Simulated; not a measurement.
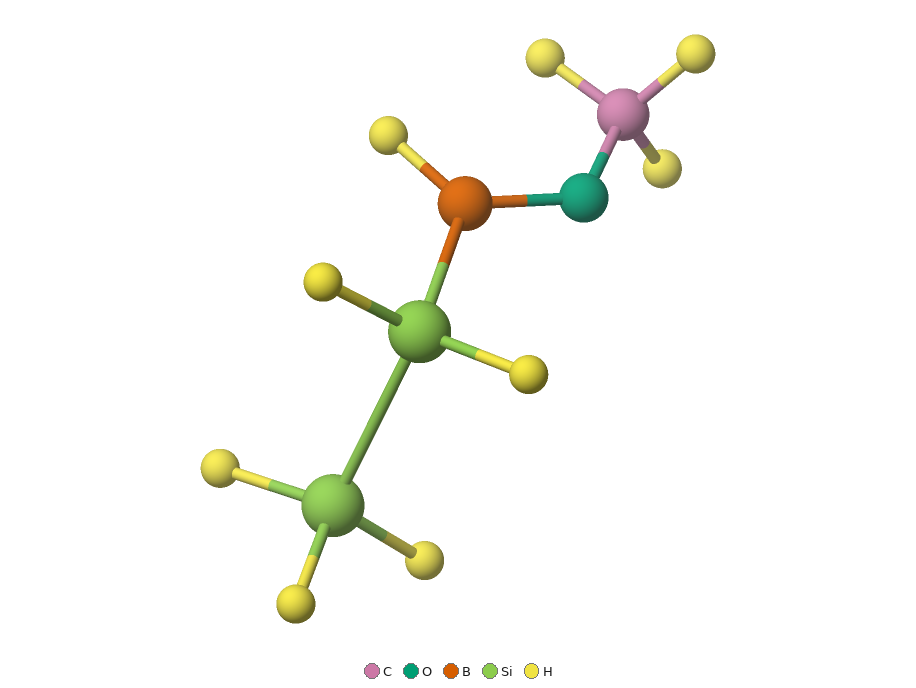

The geometry was computed by an optimisation with PBE0-D4/def2-TZVP. No frequency run is at hand to confirm it as a minimum.

Give the structural formula.

SMILES: COB[SiH2][SiH3]

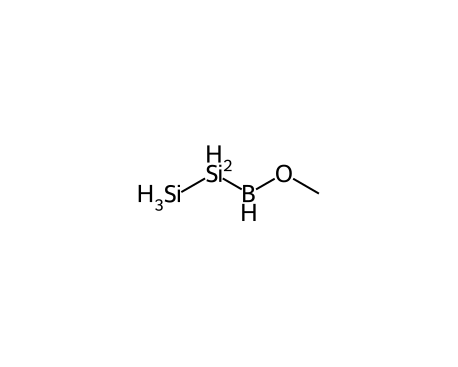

Cost: the PBE0-D4/def2-TZVP relaxation behind this (14 atoms in its input) needed 29 s of wall time on 4 threads of Arm Neoverse V2. The host was shared, and the program was a development build.
